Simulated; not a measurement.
**C3H6S2 (1,3-dithiolane) at B2PLYP/def2-SVP**

What is the electronic atomisation energy of C3H6S2 (1,3-dithiolane) at B2PLYP/def2-SVP? 

Program for the calculation: unnamed code.

36 further runs of the same task are left out: 36 set aside as unsound or not needed. Runs told in other sessions of the task aren't counted.

## 1. Starting point

C3H6S2: 11 atoms, total charge 0, spin state singlet. SMILES: `C1CSCS1`. The shape is that of a PBE0-D4/def2-TZVP optimisation. This is one conformer, not always the lowest.

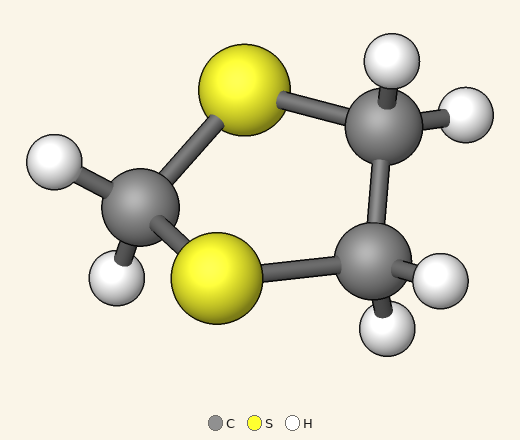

Viewed from a chosen angle; carbon grey, sulfur yellow, hydrogen white.

## 2. A single-point energy at B2PLYP/def2-SVP

run.yaml

```yaml
crystal:
  periodic: [false, false, false]
  atoms:
    - {symbol: C, position_ang: [-0.884140, 0.667400, 0.338740]}
    - {symbol: C, position_ang: [-0.052770, -0.244590, 1.214210]}
    - {symbol: S, position_ang: [0.856960, -1.389600, 0.143020]}
    - {symbol: C, position_ang: [0.834790, -0.363800, -1.362210]}
    - {symbol: S, position_ang: [0.194950, 1.270030, -0.970780]}
    - {symbol: H, position_ang: [-1.248450, 1.536470, 0.891130]}
    - {symbol: H, position_ang: [-1.738290, 0.135820, -0.086800]}
    - {symbol: H, position_ang: [-0.681680, -0.845980, 1.875110]}
    - {symbol: H, position_ang: [0.648260, 0.334130, 1.817040]}
    - {symbol: H, position_ang: [1.849710, -0.244340, -1.742040]}
    - {symbol: H, position_ang: [0.220690, -0.855530, -2.117420]}
basis:
  gaussian:
    orbitals: def2-SVP
hamiltonian:
  xc: {name: B2PLYP}
correlation:
  frozen_orbitals: {C: 1, H: 0, S: 5}
accuracy: high
output: {orbitals: {seedname: orbitals}}
```

Started as:

```console
dft run run.yaml --threads 1 --pin off --max-ram 3480MiB --events-out events.jsonl --progress --plain --runs-dir runs
```

Log:

```text
Warning: RAYON_NUM_THREADS=1 ignored (pool sized by the plan → 1); use --threads N
Functional definition: B2PLYP
  name "B2PLYP"
  parameter a = 0.53
  parameter c = 0.27
  exchange = (1 - a)*b88_x + a*exact_x
  correlation = (1 - c)*lyp_c + c*(mp2_os + mp2_ss)
2572 factors; integrals over basis functions are off by at most 4.0e-9 eV
mean field evaluation 1: about -24849.7000 eV, gradient 3.0e1 eV
mean field evaluation 2: about -24850.3526 eV, gradient 3.0e1 eV
mean field evaluation 4: about -24852.6007 eV, gradient 3.4e0 eV
mean field evaluation 8: about -24852.6364 eV, gradient 1.9e-1 eV
mean field evaluation 16: about -24852.6365 eV, gradient 5.4e-5 eV
mean field -24852.63646927 eV, -913.3175445237 hartree, gradient 3.3e-8 eV, S^2 0.000000; 0 other end points of the search recorded, 0 dependent functions left out
13 core orbitals not correlated: weight in the atoms' cores, before any rotation towards them, 1.000 or more for the frozen orbitals, at most 0.000 for the correlated occupied ones
reference -24852.63649499 eV, -913.3175454690 hartree; 15, 15 occupied and 80, 80 virtual orbitals, 2572 factors
second order -22.79818591 eV of doubles, -0.00000000 eV of singles
Total energy: -24858.79200519 eV, -913.5437562963 hartree
```

Run time: 23 s. Hardware: 1 thread of Arm Neoverse V1, shared host; peak memory 0.44 GiB.

## 3. The C atom

job.yaml

```yaml
crystal:
  periodic: [false, false, false]
  atoms:
    - {symbol: C, position_ang: [0.000000, 0.000000, 0.000000]}
basis:
  gaussian: {orbitals: def2-SVP}
total_charge: 0
magnetization: {spin_polarized: true, initial_magnetization: 2}
hamiltonian: {xc: {name: B2PLYP}}
correlation: {frozen_orbitals: {C: 1}}
accuracy: high
```

Started as:

```console
dft run job.yaml --threads 1 --pin off --max-ram 3480MiB --events-out events.jsonl --progress --plain --runs-dir runs
```

Log:

```text
Warning: RAYON_NUM_THREADS=1 ignored (pool sized by the plan → 1); use --threads N
Functional definition: B2PLYP
  name "B2PLYP"
  parameter a = 0.53
  parameter c = 0.27
  exchange = (1 - a)*b88_x + a*exact_x
  correlation = (1 - c)*lyp_c + c*(mp2_os + mp2_ss)
95 factors; integrals over basis functions are off by at most 1.9e-9 eV
mean field evaluation 1: about -1027.3863 eV, gradient 3.7e0 eV
mean field evaluation 2: about -1027.3867 eV, gradient 3.7e0 eV
mean field evaluation 4: about -1027.4794 eV, gradient 3.7e-2 eV
mean field evaluation 8: about -1027.4794 eV, gradient 7.4e-5 eV
mean field -1027.47938075 eV, -37.7591707919 hartree, gradient 3.0e-8 eV, S^2 2.003868; 0 other end points of the search recorded, 0 dependent functions left out
1 core orbitals not correlated: weight in the atoms' cores, before any rotation towards them, 1.000 or more for the frozen orbitals, at most 0.000 for the correlated occupied ones
reference -1027.47939365 eV, -37.7591712661 hartree; 3, 1 occupied and 10, 12 virtual orbitals, 95 factors
second order -1.68898481 eV of doubles, -0.00000000 eV of singles
Total energy: -1027.93541955 eV, -37.7759299088 hartree
```

It took 0.35 s on 1 thread of Arm Neoverse V1, shared host.

## 4. The H atom, same level

molecule.yaml

```yaml
crystal:
  periodic: [false, false, false]
  atoms:
    - {symbol: H, position_ang: [0.000000, 0.000000, 0.000000]}
basis:
  gaussian: {orbitals: def2-SVP}
magnetization: {spin_polarized: true, initial_magnetization: 1}
hamiltonian: {xc: {name: B2PLYP}}
correlation: {frozen_orbitals: {H: 0}}
accuracy: high
```

Started as:

```console
dft run molecule.yaml --threads 1 --pin off --max-ram 3480MiB --events-out events.jsonl --progress --plain --runs-dir runs
```

Log:

```text
Warning: RAYON_NUM_THREADS=1 ignored (pool sized by the plan → 1); use --threads N
Functional definition: B2PLYP
  name "B2PLYP"
  parameter a = 0.53
  parameter c = 0.27
  exchange = (1 - a)*b88_x + a*exact_x
  correlation = (1 - c)*lyp_c + c*(mp2_os + mp2_ss)
15 factors; integrals over basis functions are off by at most 8.9e-10 eV
mean field evaluation 1: about -13.5392 eV, gradient 8.8e-1 eV
mean field evaluation 2: about -13.5391 eV, gradient 8.8e-1 eV
mean field evaluation 4: about -13.5493 eV, gradient 3.1e-5 eV
mean field evaluation 8: about -13.5492 eV, gradient 2.7e-10 eV
mean field -13.54924563 eV, -0.4979255927 hartree, gradient 5.2e-10 eV, S^2 0.750000; 0 other end points of the search recorded, 0 dependent functions left out
reference -13.54925786 eV, -0.4979260423 hartree; 1, 0 occupied and 4, 5 virtual orbitals, 15 factors
second order 0.00000000 eV of doubles, -0.00000000 eV of singles
Total energy: -13.54925786 eV, -0.4979260423 hartree
```

Wall time 0.14 s (1 thread of Arm Neoverse V1, shared host).

## 5. The S atom

job.yaml

```yaml
basis:
  gaussian: {orbitals: def2-SVP}
crystal:
  periodic: [false, false, false]
  atoms:
    - {symbol: S, position_ang: [0.000000, 0.000000, 0.000000]}
hamiltonian: {xc: {name: B2PLYP}}
accuracy: high
magnetization: {spin_polarized: true, initial_magnetization: 2}
correlation: {frozen_orbitals: {S: 5}}
```

Started as:

```console
dft run job.yaml --threads 1 --pin off --max-ram 3480MiB --events-out events.jsonl --progress --plain --runs-dir runs
```

Log:

```text
Warning: RAYON_NUM_THREADS=1 ignored (pool sized by the plan → 1); use --threads N
Functional definition: B2PLYP
  name "B2PLYP"
  parameter a = 0.53
  parameter c = 0.27
  exchange = (1 - a)*b88_x + a*exact_x
  correlation = (1 - c)*lyp_c + c*(mp2_os + mp2_ss)
134 factors; integrals over basis functions are off by at most 2.4e-9 eV
mean field evaluation 1: about -10825.0453 eV, gradient 3.0e0 eV
mean field evaluation 2: about -10825.0508 eV, gradient 3.0e0 eV
mean field evaluation 4: about -10825.1202 eV, gradient 8.9e-2 eV
mean field evaluation 8: about -10825.1205 eV, gradient 5.8e-3 eV
mean field evaluation 16: about -10825.1205 eV, gradient 1.2e-7 eV
mean field -10825.12049942 eV, -397.8158408236 hartree, gradient 6.2e-9 eV, S^2 2.003406; 0 other end points of the search recorded, 0 dependent functions left out
5 core orbitals not correlated: weight in the atoms' cores, before any rotation towards them, 1.000 or more for the frozen orbitals, at most 0.000 for the correlated occupied ones
reference -10825.12051189 eV, -397.8158412817 hartree; 4, 2 occupied and 9, 11 virtual orbitals, 134 factors
second order -2.74710786 eV of doubles, -0.00000000 eV of singles
Total energy: -10825.86223101 eV, -397.8430989567 hartree
```

Wall time 0.64 s (1 thread of Arm Neoverse V1, shared host).

## 6. What came out

At B2PLYP/def2-SVP, 13 core orbitals frozen:

```
                                     quantity          value
                       molecule: total energy  -913.54376 Eh
  molecule: HOMO energy (SCF part's orbitals)       -7.40 eV
  molecule: LUMO energy (SCF part's orbitals)        2.04 eV
molecule: HOMO–LUMO gap (SCF part's orbitals)        9.45 eV
                         C atom: total energy   -37.77593 Eh
                                 C atom: ⟨S²⟩          2.004
                         H atom: total energy    -0.49793 Eh
                                 H atom: ⟨S²⟩          0.750
                         S atom: total energy  -397.84310 Eh
                                 S atom: ⟨S²⟩          2.003
                electronic atomisation energy      41.966 eV
```

**Reading.** Taking the molecule apart into free atoms costs 41.97 eV (4049 kJ/mol), before zero-point energy and without spin-orbit coupling.
